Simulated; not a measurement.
CH4N2S

The calculation's input:

```
crystal:
  periodic: [false, false, false]
  atoms:
    - {symbol: H, position_ang: [-0.216663, -1.871082, 0.028305]}
    - {symbol: N, position_ang: [-0.066782, -1.013456, -0.482935]}
    - {symbol: C, position_ang: [-0.001483, 0.088210, 0.330339]}
    - {symbol: S, position_ang: [0.029907, 1.653119, -0.530702]}
    - {symbol: N, position_ang: [0.036432, -0.014818, 1.590576]}
    - {symbol: H, position_ang: [-0.609640, -0.924246, -1.325303]}
    - {symbol: H, position_ang: [0.616501, 1.207274, -1.653910]}
    - {symbol: H, position_ang: [0.211827, 0.874997, 2.043728]}
basis:
  gaussian: {orbitals: def2-TZVPP}
hamiltonian: {xc: pbe0, dispersion: d4}
output: {orbitals: {seedname: orbitals}}
```

Launched as:

```sh
dft run in.yaml --threads 2 --pin off --events-out ev --progress --plain --max-ram 4352MiB
```

The reactant side of a reaction path; geometry: PBE0-D4/def2-TZVP.

Level of theory: RKS PBE0-D4/def2-TZVPP.

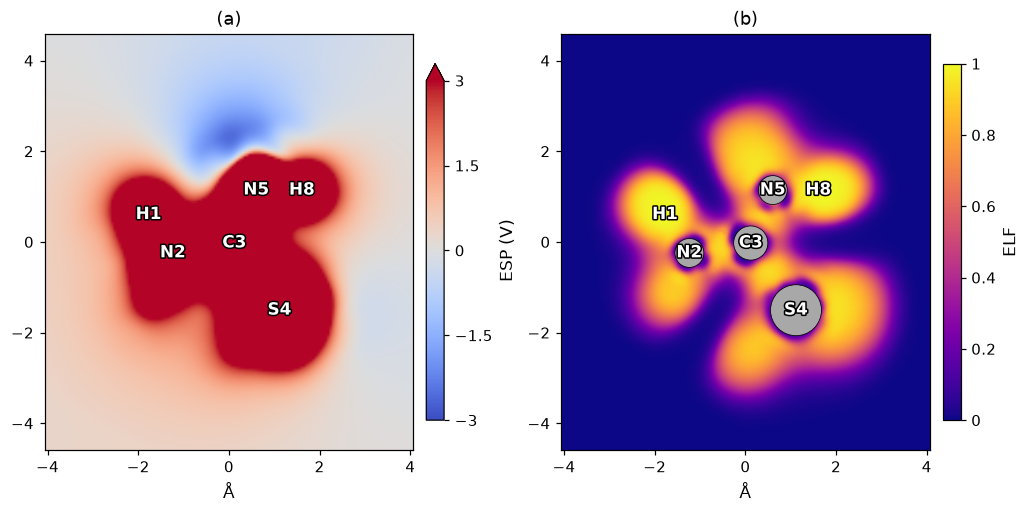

Figure 1. (a) molecular electrostatic potential; (b) ELF on the plane of atoms S4, C3 and N5. Grey discs cover the atomic cores in the ELF map.

Describe what can be read from this map.

Answer.
- Atoms in the plane: H, N, C and S.
- C–N (1.27 Å): the ELF peaks at about 0.90 between the atoms (a short, multiple covalent bond).
- C–S (1.79 Å): the ELF peaks at about 0.95 between the atoms (localised, covalent bonding).
- N–H (1.01 Å): the ELF climbs to about 1 towards the hydrogen, as it does in any bond to H: a covalent bond by its length.
- C–N (1.37 Å): the ELF peaks at about 0.90 between the atoms; a covalent bond.
- The ELF also peaks beside S4 and N5, away from the bonds: lone-pair regions.
- In this plane, outside the dense part of the molecule, the potential is most negative (−2.6 V) near N5.

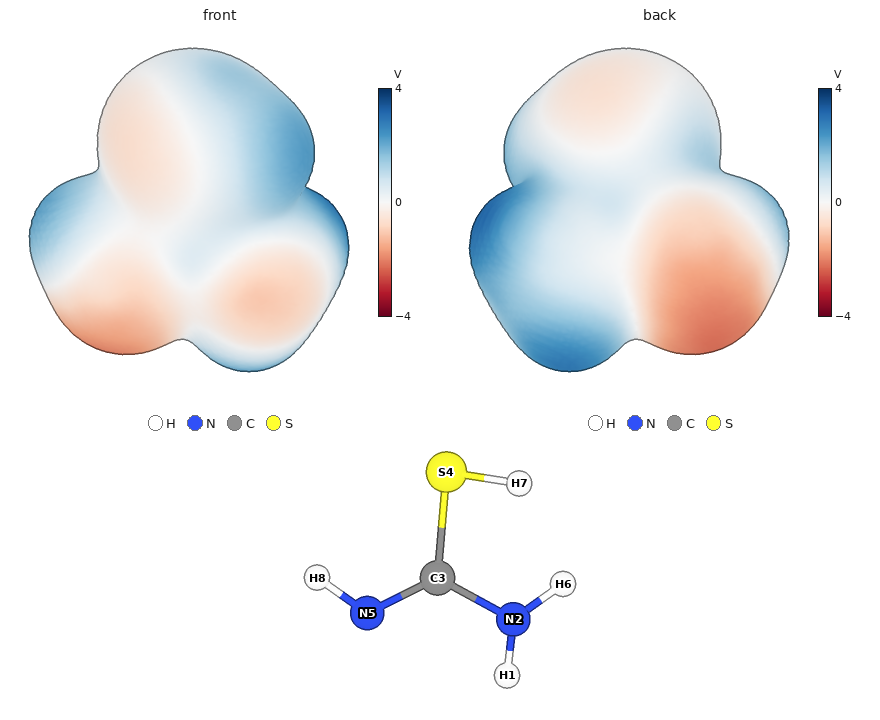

Figure 2. The electrostatic potential painted on the density surface at 0.004 e/bohr³, seen from the front and from behind; red is negative and blue positive. The bare structure is drawn below in the same view.

Describe the electrostatic potential map.

Answer. The most negative region (about −2.1 V) lies over N5, the most positive (about +3.0 V) over H6. N5 is a likely acceptor of a hydrogen bond.

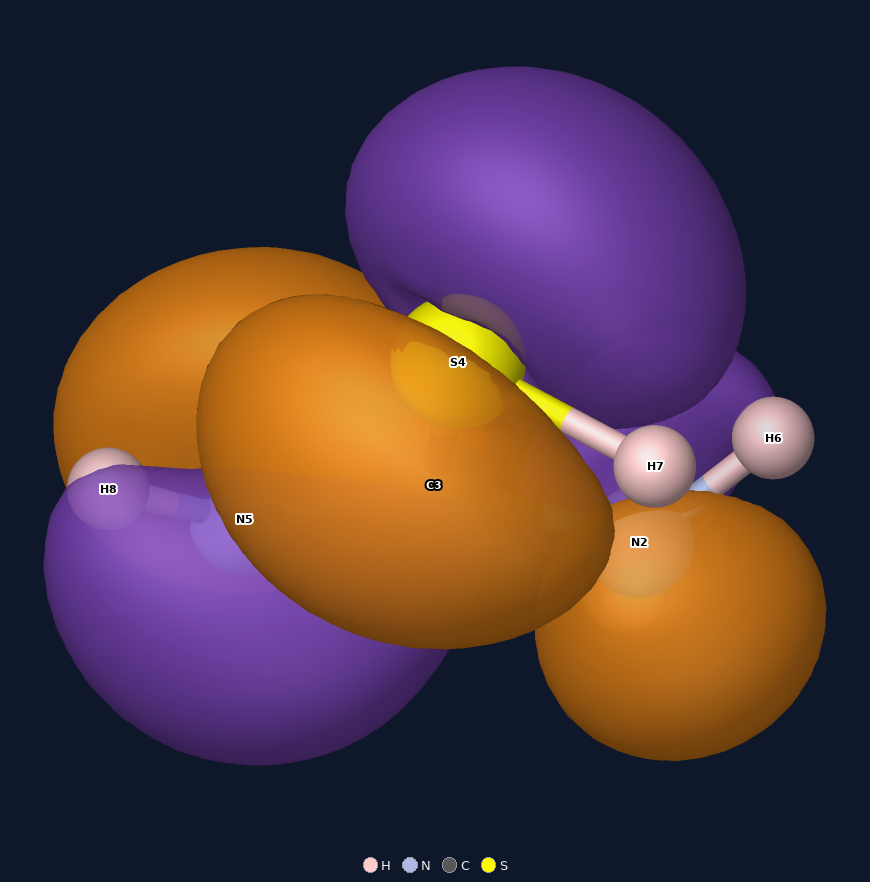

Figure 3. The HOMO at ±0.08 Å⁻³ᐟ² (orange and purple are the two phases), seen from one side.

Where does this orbital lie, and at what energy?

Answer. By Hirshfeld shares it lies mainly on S4 (about 35 %), N5 (about 35 %), N2 (about 10 %) and C3 (about 10 %); largely a combination of lone pairs on S4, N5 and N2. Its energy is −7.21 eV.

Run time: the PBE0-D4/def2-TZVPP run behind this (8 atoms in its input) took 3.1 s of wall time on 2 threads of Arm Neoverse V2. The host was shared with other jobs. The program was a development build.
